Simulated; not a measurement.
**CH$_{3}$AlF (doublet): density, localisation and related maps**

Input

```
crystal:
  periodic: [false, false, false]
  atoms:
    - { symbol: F, position_ang: [-1.19116, -1.57439, 0.64643] }
    - { symbol: C, position_ang: [-0.10929, -1.00459, 0.07284] }
    - { symbol: Al, position_ang: [0.17695, 0.93705, -0.06478] }
    - { symbol: H, position_ang: [0.51432, -1.81253, -0.33485] }
    - { symbol: H, position_ang: [-0.22647, 1.82813, 1.12913] }
    - { symbol: H, position_ang: [0.79358, 1.64352, -1.29385] }
magnetization:
  spin_polarized: true
  initial_magnetization: 1
basis:
  gaussian: { orbitals: "6-31G*" }
hamiltonian:
  xc: pbe
relax:
  f_tol: 0.015
  max_steps: 40
output:
  orbitals: {}
```

Command:

```sh
dft run input.yaml --threads 1 --pin off --max-ram 2048MiB --backend cpu --events-out ev --progress --plain --runs-dir out
```

The fields are those of the relaxed geometry.

Method: UKS PBE/6-31G*.

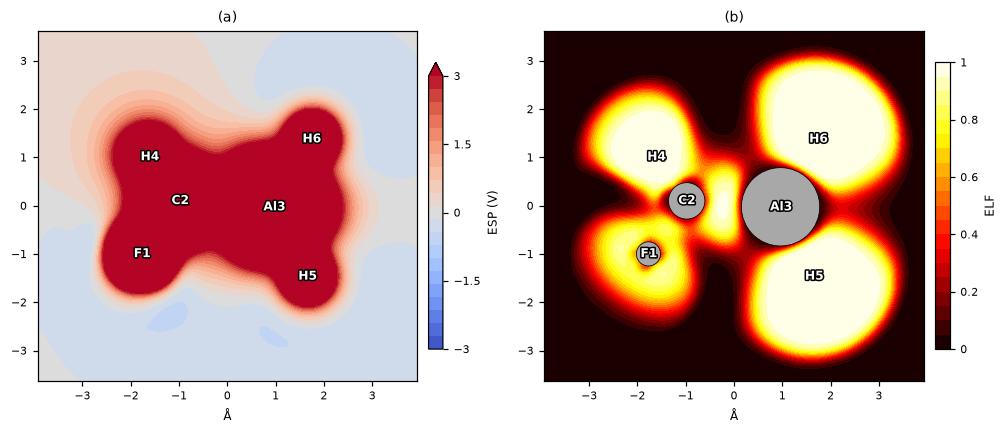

Figure 1. (a) molecular electrostatic potential; (b) ELF on the molecular plane. Grey discs cover the atomic cores in the ELF map.

Q: Describe what can be read from this map.

A:
- The plane passes through F, C, Al and H nuclei.
- C–F (1.35 Å): the ELF peaks at about 0.85 between the atoms: a polar covalent bond.
- C–Al (1.95 Å): the ELF peaks at about 1 between the atoms, as expected for a shared but strongly polarised pair.
- C–H (1.10 Å): the ELF climbs to about 1 towards the hydrogen, as it does in any bond to H: an ordinary covalent bond to hydrogen.
- Al–H (1.60 Å): the ELF climbs to about 1 towards the hydrogen.
- The ELF also peaks beside F1, away from the bonds: non-bonding electrons, paired or unpaired.
- In this plane, outside the dense part of the molecule, the potential is most negative (−0.5 V) near F1.

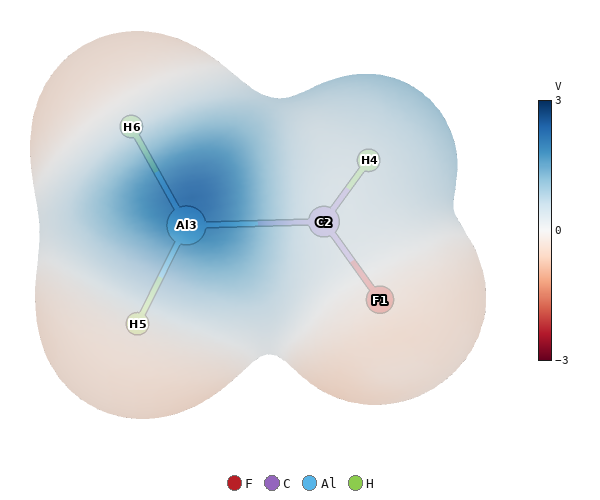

Figure 2. The molecular electrostatic potential painted on the density surface at 0.002 e/bohr³, seen at a tilt; red is negative and blue positive.

Q: Describe the electrostatic potential map.

A: The most negative region (about −0.5 V) lies over F1, the most positive (about +2.4 V) over Al3.

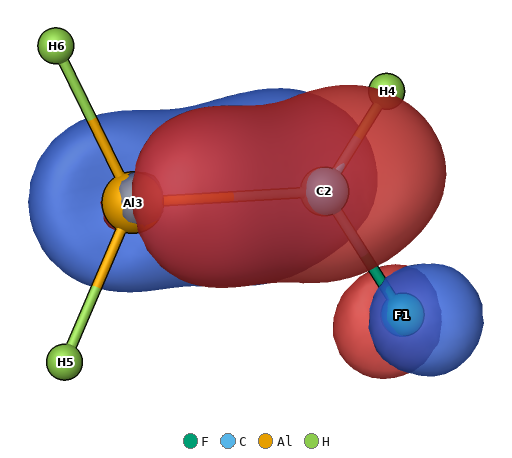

Figure 3. The LUMO (β) at ±0.15 Å⁻³ᐟ² (red and blue are the two phases), seen at a tilt.

Q: What is the character of this orbital?

A: By Hirshfeld shares it lies mainly on C2 (about 45 %), Al3 (about 35 %) and F1 (about 15 %); it changes sign across the molecular plane (π type); π-bonding across C2–Al3. Its energy is −3.65 eV.

The PBE/6-31G* relaxation behind this (6 atoms in its input) needed 17 s on one thread (processor not recorded). The program was a development build.
